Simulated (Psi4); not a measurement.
**Run report: BSiH5, molecular dynamics (part 1 of 2)**

- system: BSiH5
- method: PBE0/def2-SVP, RKS (Psi4 1.11)

The geometry comes from this level: PBE0-D4/def2-TZVP (4 decimals).

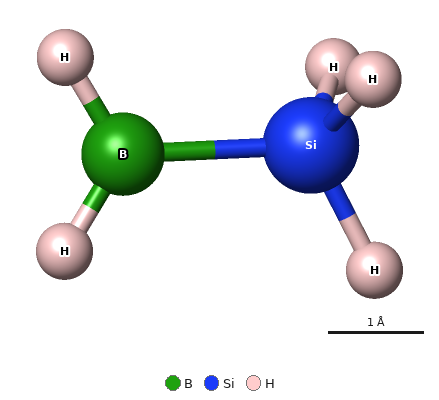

**Figure 1.** The starting structure (ball-and-stick view, seen at a tilt). Bond lengths as drawn: B–H 1.19 to 1.20 Å, B–Si 2.01 Å and H–Si 1.49 Å.

The input (bh5si_ase.py)
```python
import numpy as np
from ase.calculators.psi4 import Psi4
from ase.io import read
from ase import units
from ase.md.velocitydistribution import MaxwellBoltzmannDistribution, Stationary
from ase.md.verlet import VelocityVerlet

atoms = read('bh5si.sdf')
calc = Psi4(atoms=atoms, method='pbe0', basis='def2-SVP', memory='1600MB', num_threads=1, charge=0, multiplicity=1, label='bh5si')
atoms.calc = calc

MaxwellBoltzmannDistribution(atoms, temperature_K=1000.0, rng=np.random.default_rng(421))
Stationary(atoms)
dyn = VelocityVerlet(atoms, 1.0 * units.fs)
def show():
    ep, ek = atoms.get_potential_energy(), atoms.get_kinetic_energy()
    print(f'step {dyn.nsteps:3d}  Epot {ep:14.6f}  Ekin {ek:9.6f}  Etot {ep + ek:14.6f} eV  T {atoms.get_temperature():7.1f} K')
dyn.attach(show)
dyn.run(25)
```

File bh5si.sdf
```

     RDKit          3D

  7  6  0  0  0  0  0  0  0  0999 V2000
   -0.0432   -1.1890    0.2043 B   0  0  0  0  0  0  0  0  0  0  0  0
    0.0891    0.7853   -0.1485 Si  0  0  0  0  0  4  0  0  0  0  0  0
   -1.1260   -1.6906    0.2901 H   0  0  0  0  0  0  0  0  0  0  0  0
    0.9064   -1.9025    0.3354 H   0  0  0  0  0  0  0  0  0  0  0  0
   -0.6160    1.0934   -1.4272 H   0  0  0  0  0  0  0  0  0  0  0  0
   -0.6236    1.5167    0.9396 H   0  0  0  0  0  0  0  0  0  0  0  0
    1.4745    1.3188   -0.2395 H   0  0  0  0  0  0  0  0  0  0  0  0
  2  1  1  0
  3  1  1  0
  4  1  1  0
  5  2  1  0
  6  2  1  0
  7  2  1  0
M  END
$$$$
```

Run on 1 thread of Intel Xeon (Granite Rapids), 32 GiB of memory available, shared host.

Launched with:
```bash
python bh5si_ase.py
```

The program's output
```
gradient() will perform analytic gradient computation.

   => Loading Basis Set <=

    Name: DEF2-SVP
    Role: ORBITAL
    Keyword: BASIS

         ---------------------------------------------------------
                                   SCF
                              RKS Reference
                        1 Threads,   1525 MiB Core
         ---------------------------------------------------------

  ==> Geometry <==

    Molecular point group: c1
    Full point group: C1

    Geometry (in Angstrom), charge = 0, multiplicity = 1:

       Center              X                  Y                   Z               Mass
    ------------   -----------------  -----------------  -----------------  -----------------
         B           -0.051061969251    -1.430121254979     0.112467217982    11.009305360000
         SI           0.037558669166     0.592787059622    -0.052074365514    27.976926534650
         H           -0.609692179685    -2.047708600356    -0.735022391165     1.007825032230
         H            0.278499707625    -1.984273073305     1.110296371762     1.007825032230
         H           -0.638059529812     1.040352433507    -1.254134738672     1.007825032230
         H           -0.836871306428     0.802331775038     1.141760065685     1.007825032230
         H            1.321297767571     1.356098851290    -0.045902561577     1.007825032230

  Running in c1 symmetry.

  Rotational constants: A =      2.16662  B =      0.35408  C =      0.34071 [cm^-1]
  Rotational constants: A =  64953.66049  B =  10614.95019  C =  10214.16100 [MHz]
  Nuclear repulsion =   47.588363679309261

  Charge       = 0
  Multiplicity = 1
  Electrons    = 24
  Nalpha       = 12
  Nbeta        = 12

  ==> Algorithm <==

  SCF Algorithm Type is DF.
  DIIS enabled.
  MOM disabled.
  Fractional occupation disabled.
  Guess Type is SAD.
  Energy threshold   = 1.00e-08
  Density threshold  = 1.00e-08
  Integral threshold = 1.00e-12

  ==> Primary Basis <==

  Basis Set: DEF2-SVP
    Blend: DEF2-SVP
    Number of shells: 29
    Number of basis functions: 57
    Number of Cartesian functions: 59
    Spherical Harmonics?: true
    Max angular momentum: 2

  ==> DFT Potential <==

   => LibXC <=

    Version 7.1.2

   => Composite Functional: PBE0 <=

    PBE0 Hyb-GGA Exchange-Correlation Functional

    Deriv               =              1
    GGA                 =           TRUE
    Meta                =          FALSE

    Exchange Hybrid     =           TRUE
    MP2 Hybrid          =          FALSE

   => Exchange Functionals <=

    0.7500   Perdew, Burke & Ernzerhof

   => Exact (HF) Exchange <=

    0.2500               HF

   => Correlation Functionals <=

    1.0000   Perdew, Burke & Ernzerhof

   => LibXC Density Thresholds  <==

    XC_HYB_GGA_XC_PBEH:  1.00E-15

   => Molecular Quadrature <=

    Radial Scheme          =       TREUTLER
    Pruning Scheme         =           NONE
    Nuclear Scheme         =       TREUTLER

    Blocking Scheme        =         OCTREE
    BS radius alpha        =              1
    Pruning alpha          =              1
    Radial Points          =             75
    Spherical Points       =            302
    Total Points           =         151964
    Total Blocks           =           1206
    Max Points             =            256
    Max Functions          =             57
    Weights Tolerance      =       1.00E-15

   => Loading Basis Set <=

    Name: (DEF2-SVP AUX)
    Role: JKFIT
    Keyword: DF_BASIS_SCF

  ==> Integral Setup <==

  DFHelper Memory: AOs need 0.008 GiB; user supplied 0.897 GiB.
  SCF_SUBTYPE=INCORE selected. In-core MEM_DF algorithm will be used.
  Using in-core AOs.

  ==> MemDFJK: Density-Fitted J/K Matrices <==

    J tasked:                   Yes
    K tasked:                   Yes
    wK tasked:                   No
    Memory [MiB]:               918
    Algorithm:                 Core
    Schwarz Cutoff:           1E-12
    Mask sparsity (%):       0.0616
    Fitting Condition:        1E-10

   => Auxiliary Basis Set <=

  Basis Set: (DEF2-SVP AUX)
    Blend: DEF2-UNIVERSAL-JKFIT
    Number of shells: 93
    Number of basis functions: 293
    Number of Cartesian functions: 344
    Spherical Harmonics?: true
    Max angular momentum: 4

  Cached 100.0% of DFT collocation blocks in 0.221 [GiB].

  Minimum eigenvalue in the overlap matrix is 5.2802948067E-03.
  Reciprocal condition number of the overlap matrix is 1.1215745418E-03.
    Using symmetric orthogonalization.

  ==> Pre-Iterations <==

  SCF Guess: Superposition of Atomic Densities via on-the-fly atomic UHF (no occupation information).

   -------------------------
    Irrep   Nso     Nmo
   -------------------------
     A         57      57
   -------------------------
    Total      57      57
   -------------------------

  ==> Iterations <==

                           Total Energy        Delta E     RMS |[F,P]|

   @DF-RKS iter SAD:  -316.43431781572480   -3.16434e+02   0.00000e+00
   @DF-RKS iter   1:  -316.95168252716718   -5.17365e-01   4.20510e-03 ADIIS/DIIS
   @DF-RKS iter   2:  -316.97870434516329   -2.70218e-02   3.03436e-03 ADIIS/DIIS
   @DF-RKS iter   3:  -317.00338844231612   -2.46841e-02   2.85714e-04 ADIIS/DIIS
   @DF-RKS iter   4:  -317.00360183646188   -2.13394e-04   6.97443e-05 DIIS
   @DF-RKS iter   5:  -317.00361511765800   -1.32812e-05   1.35674e-05 DIIS
   @DF-RKS iter   6:  -317.00361558527868   -4.67621e-07   1.38543e-06 DIIS
   @DF-RKS iter   7:  -317.00361559272756   -7.44888e-09   1.84399e-07 DIIS
   @DF-RKS iter   8:  -317.00361559286688   -1.39323e-10   5.89351e-08 DIIS
   @DF-RKS iter   9:  -317.00361559287950   -1.26192e-11   1.56499e-08 DIIS
   @DF-RKS iter  10:  -317.00361559288001   -5.11591e-13   1.99257e-09 DIIS
  Energy and wave function converged.

  ==> Post-Iterations <==

   Electrons on quadrature grid:
      Ntotal   =   24.0000074171 ; deviation = 7.417e-06

    Orbital Energies [Eh]
    ---------------------

    Doubly Occupied:

       1A    -66.223230     2A     -6.814965     3A     -5.320775
       4A     -3.657991     5A     -3.657763     6A     -3.656561
       7A     -0.574212     8A     -0.492255     9A     -0.384318
      10A     -0.369052    11A     -0.341945    12A     -0.299780

    Virtual:

      13A     -0.084116    14A      0.047534    15A      0.059201
      16A      0.098186    17A      0.115829    18A      0.156365
      19A      0.186047    20A      0.211786    21A      0.262114
      22A      0.274967    23A      0.294548    24A      0.325533
      25A      0.348009    26A      0.362826    27A      0.470617
      28A      0.500545    29A      0.529734    30A      0.558715
      31A      0.579085    32A      0.613389    33A      0.686352
      34A      0.692579    35A      0.813907    36A      0.872448
      37A      0.941178    38A      0.961722    39A      1.136468
      40A      1.324096    41A      1.354531    42A      1.378264
      43A      1.386101    44A      1.503644    45A      1.546426
      46A      1.650813    47A      1.711506    48A      1.729892
      49A      1.779469    50A      1.815268    51A      1.880722
      52A      2.006943    53A      2.103642    54A      2.205122
      55A      2.236463    56A      2.544291    57A      2.598683

    Final Occupation by Irrep:
              A
    DOCC [    12 ]
    NA   [    12 ]
    NB   [    12 ]

  @DF-RKS Final Energy:  -317.00361559288001

   => Energetics <=

    Nuclear Repulsion Energy =             47.5883636793092606
    One-Electron Energy =                -531.3172104072144748
    Two-Electron Energy =                 186.8438194190031822
    DFT Exchange-Correlation Energy =     -20.1185882839779779
    Empirical Dispersion Energy =           0.0000000000000000
    VV10 Nonlocal Energy =                  0.0000000000000000
    Total Energy =                       -317.0036155928800099

Computation Completed

Properties will be evaluated at   0.000000,   0.000000,   0.000000 [a0]

Properties computed using the SCF density matrix

 Multipole Moments:

 ------------------------------------------------------------------------------------
     Multipole            Electronic (a.u.)      Nuclear  (a.u.)        Total (a.u.)
 ------------------------------------------------------------------------------------

 L = 1.  Multiply by 2.5417464519 to convert [e a0] to [Debye]
 Dipole X            :          0.5158020           -0.4049948            0.1108072
 Dipole Y            :         -0.6909850            0.5956680           -0.0953169
 Dipole Z            :         -0.0961943            0.0950376           -0.0011568
 Magnitude           :                                                    0.1461674

 ------------------------------------------------------------------------------------

	total time  =          2 seconds =       0.03 minutes

         ------------------------------------------------------------
                                   SCF GRAD
         ------------------------------------------------------------

  ==> Geometry <==

    Molecular point group: c1
    Full point group: C1

    Geometry (in Angstrom), charge = 0, multiplicity = 1:

       Center              X                  Y                   Z               Mass
    ------------   -----------------  -----------------  -----------------  -----------------
         B           -0.051061969251    -1.430121254979     0.112467217982    11.009305360000
         SI           0.037558669166     0.592787059622    -0.052074365514    27.976926534650
         H           -0.609692179685    -2.047708600356    -0.735022391165     1.007825032230
         H            0.278499707625    -1.984273073305     1.110296371762     1.007825032230
         H           -0.638059529812     1.040352433507    -1.254134738672     1.007825032230
         H           -0.836871306428     0.802331775038     1.141760065685     1.007825032230
         H            1.321297767571     1.356098851290    -0.045902561577     1.007825032230

  Nuclear repulsion =   47.588363679309261

  ==> Basis Set <==

  Basis Set: DEF2-SVP
    Blend: DEF2-SVP
    Number of shells: 29
    Number of basis functions: 57
    Number of Cartesian functions: 59
    Spherical Harmonics?: true
    Max angular momentum: 2

  ==> DFJKGrad: Density-Fitted SCF Gradients <==

    Gradient:                    1
    J tasked:                  Yes
    K tasked:                  Yes
    wK tasked:                  No
    Integrals threads:           1
    Memory [MiB]:             1144
    Schwarz Cutoff:          1E-12
    Fitting Condition:       1E-10

   => Auxiliary Basis Set <=

  Basis Set: (DEF2-SVP AUX)
    Blend: DEF2-UNIVERSAL-JKFIT
    Number of shells: 93
    Number of basis functions: 293
    Number of Cartesian functions: 344
    Spherical Harmonics?: true
    Max angular momentum: 4

  ==> DFT Potential <==

   => LibXC <=

    Version 7.1.2

   => Composite Functional: PBE0 <=

    PBE0 Hyb-GGA Exchange-Correlation Functional

    Deriv               =              1
    GGA                 =           TRUE
    Meta                =          FALSE

    Exchange Hybrid     =           TRUE
    MP2 Hybrid          =          FALSE

   => Exchange Functionals <=

    0.7500   Perdew, Burke & Ernzerhof

   => Exact (HF) Exchange <=

    0.2500               HF

   => Correlation Functionals <=

    1.0000   Perdew, Burke & Ernzerhof

   => LibXC Density Thresholds  <==

    XC_HYB_GGA_XC_PBEH:  1.00E-15

   => Molecular Quadrature <=

    Radial Scheme          =       TREUTLER
    Pruning Scheme         =           NONE
    Nuclear Scheme         =       TREUTLER

    Blocking Scheme        =         OCTREE
    BS radius alpha        =              1
    Pruning alpha          =              1
    Radial Points          =             75
    Spherical Points       =            302
    Total Points           =         151964
    Total Blocks           =           1206
    Max Points             =            256
    Max Functions          =             57
    Weights Tolerance      =       1.00E-15

  -Total Gradient:
     Atom            X                  Y                   Z
    ------   -----------------  -----------------  -----------------
       1       -0.006606142040    -0.014910912737     0.004592341195
       2       -0.004207244836     0.017465028860    -0.005864403568
       3        0.005344079308     0.006876137917     0.005677651087
       4       -0.004565609945     0.004833792781    -0.007342229107
       5        0.010697198177    -0.006659085475     0.013396183593
       6        0.001019182179    -0.010171902469    -0.003071339882
       7       -0.001681838558     0.002571805404    -0.007386762006

	total time  =          0 seconds =       0.00 minutes
```

The Psi4 run behind this (7 atoms in its input) took 75 s of wall time on one thread of Intel Xeon 6975P-C (Granite Rapids). The machine was shared with other jobs.
